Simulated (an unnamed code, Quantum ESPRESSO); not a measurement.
# LaScSe3 (invented, perovskite type): band edges in two programs, part 4 of 5

Aim: do two plane-wave programs agree on the gap, masses and deformation potentials of LaScSe3 (invented, perovskite type)?

Quantum ESPRESSO 7.5 and the unnamed code; DFT PBE, scalar-relativistic, plane waves, GBRV ultrasoft pseudopotentials (the session's first sound run).

So far, hole density-of-states mass at 300 K (m_e): step 5 (transport from the interpolated bands, Quantum ESPRESSO) 2.22.

## (7) Zone-centre phonons and dielectric response, Quantum ESPRESSO

Polar scattering is set by the two dielectric constants and the longitudinal optical modes, which linear response at the zone centre gives.

This step: DFT PBE, scalar-relativistic, plane waves, GBRV ultrasoft pseudopotentials (Quantum ESPRESSO 7.5).

ph.in

```
phonons
 &inputph
    prefix='x',
    outdir='./tmp',
    fildyn='g.dyn',
    tr2_ph=1.0d-16,
    epsil=.true.,
 /
0.000000000 0.000000000 0.000000000
```

scf.in

```
 &control
    calculation='scf',
    prefix='x',
    outdir='./tmp',
    pseudo_dir='./pseudo',
    tprnfor=.true.,
    tstress=.true.,
 /
 &system
    ibrav=0,
    nat=5,
    ntyp=3,
    ecutwfc=40.0,
    ecutrho=240.0,
    occupations='fixed',
    nbnd=22,
 /
 &electrons
    conv_thr=1.0d-12,
    mixing_beta=0.7,
    electron_maxstep=100,
 /
ATOMIC_SPECIES
 La    138.9055  La.upf
 Sc     44.9559  Sc.upf
 Se     78.9710  Se.upf
CELL_PARAMETERS angstrom
     5.116655053    0.000000000    0.000000000
     0.000000000    5.116655053    0.000000000
     0.000000000    0.000000000    5.116655053
ATOMIC_POSITIONS crystal
 La     0.000000000   0.000000000   0.000000000
 Sc     0.500000000   0.500000000   0.500000000
 Se     0.500000000   0.500000000   0.000000000
 Se     0.500000000   0.000000000   0.500000000
 Se     0.000000000   0.500000000   0.500000000
K_POINTS automatic
 6 6 6 0 0 0
```

On the command line:

```
OMP_NUM_THREADS=1 mpirun -n 4 ph.x -nk 4 -in ph.in > ph.out
```

Output:

```text
[banner, memory and clock lines left out]
Program PHONON v.7.5

     ./tmp/x.save/

     IMPORTANT: XC functional enforced from input :
     Exchange-correlation= PBE
                           (   1   4   3   4   0   0   0)
     Any further DFT definition will be discarded
     Please, verify this is what you really want

     G-vector sticks info

     negative rho (up, down):  4.524E-02 0.000E+00
     Reading collected, re-writing distributed wavefunctions in ./tmp/

     Number and degeneracy of irreps per q-point
       N         xq(1)         xq(2)         xq(3)   N irreps
       1   0.000000000   0.000000000   0.000000000       5
        3   3   3   3   3

     Calculation of q =    0.0000000   0.0000000   0.0000000

     phonons

     bravais-lattice index     =            0
     lattice parameter (alat)  =       9.6691  a.u.
     unit-cell volume          =     903.9721 (a.u.)^3
     number of atoms/cell      =            5
     number of atomic types    =            3
     kinetic-energy cut-off    =      40.0000  Ry
     charge density cut-off    =     240.0000  Ry
     convergence threshold     =      1.0E-16
     beta                      =       0.7000
     number of iterations used =            4
     Exchange-correlation= PBE
                           (   1   4   3   4   0   0   0)

     celldm(1)=    9.66908  celldm(2)=    0.00000  celldm(3)=    0.00000
     celldm(4)=    0.00000  celldm(5)=    0.00000  celldm(6)=    0.00000

     crystal axes: (cart. coord. in units of alat)
               a(1) = (  1.0000  0.0000  0.0000 )
               a(2) = (  0.0000  1.0000  0.0000 )
               a(3) = (  0.0000  0.0000  1.0000 )

     reciprocal axes: (cart. coord. in units 2 pi/alat)
               b(1) = (  1.0000  0.0000  0.0000 )
               b(2) = (  0.0000  1.0000  0.0000 )
               b(3) = (  0.0000  0.0000  1.0000 )

     Atoms inside the unit cell:

     Cartesian axes

     site n.  atom      mass           positions (alat units)
        1  La    138.9055   tau(    1) = (    0.00000    0.00000    0.00000  )
        2  Sc     44.9559   tau(    2) = (    0.50000    0.50000    0.50000  )
        3  Se     78.9710   tau(    3) = (    0.50000    0.50000    0.00000  )
        4  Se     78.9710   tau(    4) = (    0.50000    0.00000    0.50000  )
        5  Se     78.9710   tau(    5) = (    0.00000    0.50000    0.50000  )

     Computing dynamical matrix for
                    q = (   0.0000000   0.0000000   0.0000000 )

     49 Sym.Ops. (with q -> -q+G )

     G cutoff =  568.3574  (  56667 G-vectors)     FFT grid: ( 48, 48, 48)
     G cutoff =  378.9049  (  31031 G-vectors)  smooth grid: ( 40, 40, 40)
     number of k points=    20
                       cart. coord. in units 2pi/alat
        k(    1) = (   0.0000000   0.0000000   0.0000000), wk =   0.0092593
        k(    2) = (   0.0000000   0.0000000   0.1666667), wk =   0.0555556
        k(    3) = (   0.0000000   0.0000000   0.3333333), wk =   0.0555556
        k(    4) = (   0.0000000   0.0000000  -0.5000000), wk =   0.0277778
        k(    5) = (   0.0000000   0.1666667   0.1666667), wk =   0.1111111
        k(    6) = (   0.0000000   0.1666667   0.3333333), wk =   0.2222222
        k(    7) = (   0.0000000   0.1666667  -0.5000000), wk =   0.1111111
        k(    8) = (   0.0000000   0.3333333   0.3333333), wk =   0.1111111
        k(    9) = (   0.0000000   0.3333333  -0.5000000), wk =   0.1111111
        k(   10) = (   0.0000000  -0.5000000  -0.5000000), wk =   0.0277778
        k(   11) = (   0.1666667   0.1666667   0.1666667), wk =   0.0740741
        k(   12) = (   0.1666667   0.1666667   0.3333333), wk =   0.2222222
        k(   13) = (   0.1666667   0.1666667  -0.5000000), wk =   0.1111111
        k(   14) = (   0.1666667   0.3333333   0.3333333), wk =   0.2222222
        k(   15) = (   0.1666667   0.3333333  -0.5000000), wk =   0.2222222
        k(   16) = (   0.1666667  -0.5000000  -0.5000000), wk =   0.0555556
        k(   17) = (   0.3333333   0.3333333   0.3333333), wk =   0.0740741
        k(   18) = (   0.3333333   0.3333333  -0.5000000), wk =   0.1111111
        k(   19) = (   0.3333333  -0.5000000  -0.5000000), wk =   0.0555556
        k(   20) = (  -0.5000000  -0.5000000  -0.5000000), wk =   0.0092593

     PseudoPot. # 1 for La read from file:
     ./pseudo/La.upf
     Pseudo is Ultrasoft + core correction, Zval = 11.0
     Using radial grid of  995 points,  8 beta functions with:
                l(1) =   0
                l(2) =   0
                l(3) =   1
                l(4) =   1
                l(5) =   2
                l(6) =   2
                l(7) =   3
                l(8) =   3
     Q(r) pseudized with  8 coefficients,  rinner =    1.700   1.700   1.700
                                                       1.700   1.700   1.700
                                                       1.700

     PseudoPot. # 2 for Sc read from file:
     ./pseudo/Sc.upf
     Pseudo is Ultrasoft + core correction, Zval = 11.0
     Using radial grid of  849 points,  6 beta functions with:
                l(1) =   0
                l(2) =   0
                l(3) =   1
                l(4) =   1
                l(5) =   2
                l(6) =   2
     Q(r) pseudized with  6 coefficients,  rinner =    1.200   1.200   1.200
                                                       1.200   1.200

     PseudoPot. # 3 for Se read from file:
     ./pseudo/Se.upf
     Pseudo is Ultrasoft + core correction, Zval =  6.0
     Using radial grid of  877 points,  6 beta functions with:
                l(1) =   0
                l(2) =   0
                l(3) =   1
                l(4) =   1
                l(5) =   2
                l(6) =   2
     Q(r) pseudized with  8 coefficients,  rinner =    1.300   1.300   1.300
                                                       1.300   1.300

     Mode symmetry, O_h (m-3m)  point group:

     Electric field:
     Dielectric constant
     Born effective charges as d Force / d E

     Atomic displacements:
     There are    5 irreducible representations

     Representation     1      3 modes -  To be done

     Representation     2      3 modes -  To be done

     Representation     3      3 modes -  To be done

     Representation     4      3 modes -  To be done

     Representation     5      3 modes -  To be done

     Alpha used in Ewald sum =   2.2000

     negative rho (up, down):  4.524E-02 0.000E+00

     Electric Fields Calculation

      thresh= 1.000E-02 alpha_mix =  0.700 |ddv_scf|^2 =  4.942E-07

      thresh= 7.030E-05 alpha_mix =  0.700 |ddv_scf|^2 =  2.746E-07

      thresh= 5.240E-05 alpha_mix =  0.700 |ddv_scf|^2 =  8.280E-09

[...]
Ex  (       -4.66570        0.00000        0.00000 )
      Ey  (        0.00000       -3.23766        0.00000 )
      Ez  (        0.00000        0.00000       -3.23766 )

          Effective charges Sum: Mean:       -0.05924
             -0.05924        0.00000        0.00000
              0.00000       -0.05924        0.00000
              0.00000        0.00000       -0.05924

          Effective charges (d Force / dE) in cartesian axis with asr applied:
           atom    1  La    Mean Z*:        5.65490
      E*x (        5.65490        0.00000        0.00000 )
      E*y (        0.00000        5.65490        0.00000 )
      E*z (        0.00000        0.00000        5.65490 )
           atom    2  Sc    Mean Z*:        5.45057
      E*x (        5.45057        0.00000        0.00000 )
      E*y (        0.00000        5.45057        0.00000 )
      E*z (        0.00000        0.00000        5.45057 )
           atom    3  Se    Mean Z*:       -3.70182
      E*x (       -3.22581        0.00000        0.00000 )
      E*y (        0.00000       -3.22581        0.00000 )
      E*z (        0.00000        0.00000       -4.65385 )
           atom    4  Se    Mean Z*:       -3.70182
      E*x (       -3.22581        0.00000        0.00000 )
      E*y (        0.00000       -4.65385        0.00000 )
      E*z (        0.00000        0.00000       -3.22581 )
           atom    5  Se    Mean Z*:       -3.70182
      E*x (       -4.65385        0.00000        0.00000 )
      E*y (        0.00000       -3.22581        0.00000 )
      E*z (        0.00000        0.00000       -3.22581 )

     Representation #   1 modes #   1   2   3

     Self-consistent Calculation

      thresh= 1.000E-02 alpha_mix =  0.700 |ddv_scf|^2 =  9.329E-08

      thresh= 3.054E-05 alpha_mix =  0.700 |ddv_scf|^2 =  7.451E-08

      thresh= 2.730E-05 alpha_mix =  0.700 |ddv_scf|^2 =  6.264E-10

      thresh= 2.503E-06 alpha_mix =  0.700 |ddv_scf|^2 =  5.049E-11

      thresh= 7.106E-07 alpha_mix =  0.700 |ddv_scf|^2 =  8.248E-13

      thresh= 9.082E-08 alpha_mix =  0.700 |ddv_scf|^2 =  1.599E-14

      thresh= 1.264E-08 alpha_mix =  0.700 |ddv_scf|^2 =  1.427E-15

[...]
End of self-consistent calculation

     Convergence has been achieved

     Representation #   2 modes #   4   5   6

     Self-consistent Calculation

[...]
End of self-consistent calculation

     Convergence has been achieved

     Representation #   3 modes #   7   8   9

     Self-consistent Calculation

[...]
End of self-consistent calculation

     Convergence has been achieved

     Representation #   4 modes #  10  11  12

     Self-consistent Calculation

[...]
thresh= 2.294E-08 alpha_mix =  0.700 |ddv_scf|^2 =  4.720E-15

      thresh= 6.870E-09 alpha_mix =  0.700 |ddv_scf|^2 =  5.584E-17

     End of self-consistent calculation

     Convergence has been achieved

     Representation #   5 modes #  13  14  15

     Self-consistent Calculation

      thresh= 1.000E-02 alpha_mix =  0.700 |ddv_scf|^2 =  2.802E-08

      thresh= 1.674E-05 alpha_mix =  0.700 |ddv_scf|^2 =  2.098E-09

      thresh= 4.580E-06 alpha_mix =  0.700 |ddv_scf|^2 =  1.071E-10

      thresh= 1.035E-06 alpha_mix =  0.700 |ddv_scf|^2 =  5.778E-13

      thresh= 7.601E-08 alpha_mix =  0.700 |ddv_scf|^2 =  1.608E-15

      thresh= 4.010E-09 alpha_mix =  0.700 |ddv_scf|^2 =  2.530E-17

     End of self-consistent calculation

     Convergence has been achieved

     Number of q in the star =    1
     List of q in the star:
          1   0.000000000   0.000000000   0.000000000

          Dielectric constant in cartesian axis

          (      13.696425101       0.000000000       0.000000000 )
          (       0.000000000      13.696425101       0.000000000 )
          (       0.000000000       0.000000000      13.696425101 )

          Effective charges (d Force / dE) in cartesian axis without acoustic sum rule applied (asr)

           atom    1  La    Mean Z*:        5.64305
      Ex  (        5.64305        0.00000        0.00000 )
      Ey  (        0.00000        5.64305        0.00000 )
      Ez  (        0.00000        0.00000        5.64305 )
           atom    2  Sc    Mean Z*:        5.43872
      Ex  (        5.43872        0.00000        0.00000 )
      Ey  (        0.00000        5.43872        0.00000 )
      Ez  (        0.00000        0.00000        5.43872 )
           atom    3  Se    Mean Z*:       -3.71367
      Ex  (       -3.23766        0.00000        0.00000 )
      Ey  (        0.00000       -3.23766        0.00000 )
      Ez  (        0.00000        0.00000       -4.66570 )
           atom    4  Se    Mean Z*:       -3.71367
      Ex  (       -3.23766        0.00000        0.00000 )
      Ey  (        0.00000       -4.66570        0.00000 )
      Ez  (        0.00000        0.00000       -3.23766 )
           atom    5  Se    Mean Z*:       -3.71367
      Ex  (       -4.66570        0.00000        0.00000 )
      Ey  (        0.00000       -3.23766        0.00000 )
      Ez  (        0.00000        0.00000       -3.23766 )

          Effective charges Sum: Mean:       -0.05924
             -0.05924        0.00000        0.00000
              0.00000       -0.05924        0.00000
              0.00000        0.00000       -0.05924

          Effective charges (d Force / dE) in cartesian axis with asr applied:
           atom    1  La    Mean Z*:        5.65490
      E*x (        5.65490        0.00000        0.00000 )
      E*y (        0.00000        5.65490        0.00000 )
      E*z (        0.00000        0.00000        5.65490 )
           atom    2  Sc    Mean Z*:        5.45057
      E*x (        5.45057        0.00000        0.00000 )
      E*y (        0.00000        5.45057        0.00000 )
      E*z (        0.00000        0.00000        5.45057 )
           atom    3  Se    Mean Z*:       -3.70182
      E*x (       -3.22581        0.00000        0.00000 )
      E*y (        0.00000       -3.22581        0.00000 )
      E*z (        0.00000        0.00000       -4.65385 )
           atom    4  Se    Mean Z*:       -3.70182
      E*x (       -3.22581        0.00000        0.00000 )
      E*y (        0.00000       -4.65385        0.00000 )
      E*z (        0.00000        0.00000       -3.22581 )
           atom    5  Se    Mean Z*:       -3.70182
      E*x (       -4.65385        0.00000        0.00000 )
      E*y (        0.00000       -3.22581        0.00000 )
      E*z (        0.00000        0.00000       -3.22581 )

     Diagonalizing the dynamical matrix

     q = (    0.000000000   0.000000000   0.000000000 )

 **************************************************************************
     freq (    1) =      -2.795647 [THz] =     -93.252732 [cm-1]
     freq (    2) =      -2.795647 [THz] =     -93.252732 [cm-1]
     freq (    3) =      -2.795647 [THz] =     -93.252732 [cm-1]
     freq (    4) =      -2.530854 [THz] =     -84.420198 [cm-1]
     freq (    5) =      -2.530854 [THz] =     -84.420198 [cm-1]
     freq (    6) =      -2.530854 [THz] =     -84.420198 [cm-1]
     freq (    7) =       0.192661 [THz] =       6.426472 [cm-1]
     freq (    8) =       0.192661 [THz] =       6.426472 [cm-1]
     freq (    9) =       0.192661 [THz] =       6.426472 [cm-1]
     freq (   10) =       1.630615 [THz] =      54.391458 [cm-1]
     freq (   11) =       1.630615 [THz] =      54.391458 [cm-1]
     freq (   12) =       1.630615 [THz] =      54.391458 [cm-1]
     freq (   13) =       8.888298 [THz] =     296.481701 [cm-1]
     freq (   14) =       8.888298 [THz] =     296.481701 [cm-1]
     freq (   15) =       8.888298 [THz] =     296.481701 [cm-1]
 **************************************************************************

     Mode symmetry, O_h (m-3m)  point group:

     freq (   1-   3) =        -93.3  [cm-1]   --> T_1u G_15  G_4- I
     freq (   4-   6) =        -84.4  [cm-1]   --> T_2u G_25  G_5-
     freq (   7-   9) =          6.4  [cm-1]   --> T_1u G_15  G_4- I
     freq (  10-  12) =         54.4  [cm-1]   --> T_1u G_15  G_4- I
     freq (  13-  15) =        296.5  [cm-1]   --> T_1u G_15  G_4- I
```

ε∞:

```
13.70  0.00  0.00
 0.00 13.70  0.00
 0.00  0.00 13.70
```

Born charge (rows field, columns displacement), before the sum rule (e), principal values of the symmetric part by kind of site:

| atom | atoms with these values | low | middle | high | mean |
| --- | --- | --- | --- | --- | --- |
| La1 | 1 | 5.64 | 5.64 | 5.64 | 5.64 |
| Sc2 | 1 | 5.44 | 5.44 | 5.44 | 5.44 |
| Se3 | 3 | -4.67 | -3.24 | -3.24 | -3.71 |

In full for Sc2:

```
5.44 0.00 0.00
0.00 5.44 0.00
0.00 0.00 5.44
```

Normalised displacements of the dynamical-matrix file; no sum rule. Modes at Γ, with each element's share of the kinetic energy (negative means imaginary):

| mode | frequency (cm⁻¹) | symmetry | La % | Sc % | Se % |
| --- | --- | --- | --- | --- | --- |
| 1 | -93.3 | T_1u G_15 G_4- I | 60 | 0 | 40 |
| 2 | -93.3 | T_1u G_15 G_4- I | 60 | 0 | 40 |
| 3 | -93.3 | T_1u G_15 G_4- I | 60 | 0 | 40 |
| 4 | -84.4 | T_2u G_25 G_5- | 0 | 0 | 100 |
| 5 | -84.4 | T_2u G_25 G_5- | 0 | 0 | 100 |
| 6 | -84.4 | T_2u G_25 G_5- | 0 | 0 | 100 |
| 7 | 6.4 | T_1u G_15 G_4- I | 33 | 10 | 57 |
| 8 | 6.4 | T_1u G_15 G_4- I | 33 | 10 | 57 |
| 9 | 6.4 | T_1u G_15 G_4- I | 33 | 10 | 57 |
| 10 | 54.4 | T_1u G_15 G_4- I | 7 | 43 | 49 |
| 11 | 54.4 | T_1u G_15 G_4- I | 7 | 43 | 49 |
| 12 | 54.4 | T_1u G_15 G_4- I | 7 | 43 | 49 |
| 13 | 296.5 | T_1u G_15 G_4- I | 0 | 46 | 54 |
| 14 | 296.5 | T_1u G_15 G_4- I | 0 | 46 | 54 |
| 15 | 296.5 | T_1u G_15 G_4- I | 0 | 46 | 54 |

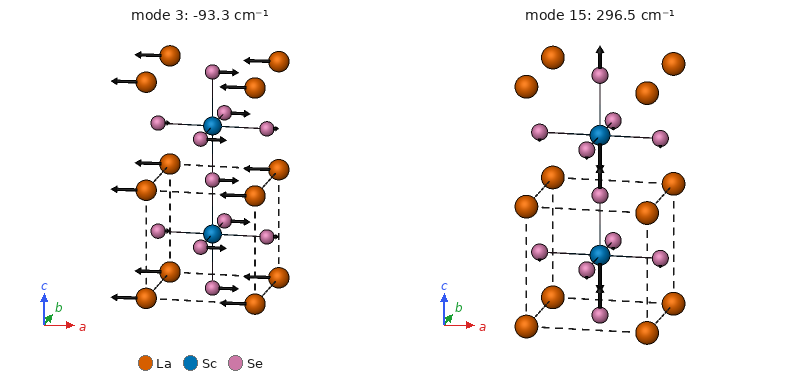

Displacement patterns of modes 3 and 15 at Γ; arrows are exaggerated. 1×1×2 cells are drawn. Some periodic images of atoms are drawn too.

(Part 4 of 5 ends here.)

[Launcher and loader lines and one remark on files are left out of these logs.]

[Logs are printed without paths, hosts, clocks, repeated set-up lines and the standing remarks that a program may print on its own settings, such as how far it seeks lower states.]

[Hosts, paths, dates, database ids (printed as entryN), source tags and the programs' standing remarks are cut or masked in the printed files.]
